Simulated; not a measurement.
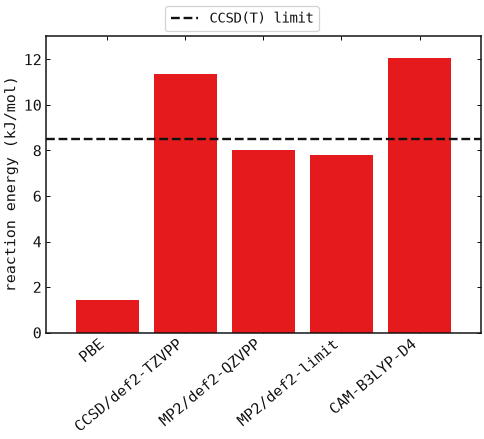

Electronic reaction energy of CH₈B₂N₂ (CBNBN) + AlNH₄ ([NH2][AlH2]) → CH₇AlBN (CB[NH][AlH2]) + BN₂H₅ (NBN) (SMILES in brackets) at several levels (functionals in def2-TZVPP unless a basis is named), isolated molecules at PBE0-D4 triple-zeta geometries, minima by their frequencies, no zero-point or thermal terms. The line is frozen-core CCSD(T) at the basis limit (MP2 extrapolated from triple and quadruple zeta, plus CCSD(T) less MP2 in a smaller set). No dispersion term is added to PBE. The distance of CCSD/def2-TZVPP and MP2/def2-QZVPP to the limit includes basis error.

What do zero-point energy and temperature add?

Zero-point change −0.2 kJ/mol; at 298.15 K and 1 bar the CCSD(T) limit plus thermal terms gives an enthalpy of reaction of 7.9 and a free energy of 8.5 kJ/mol (harmonic PBE0-D4 modes, ideal gas).

What range do the values span, the line included?

From 1.4 kJ/mol (PBE) to 12.1 kJ/mol (CAM-B3LYP-D4).

Caveats: one conformer of each flexible molecule.
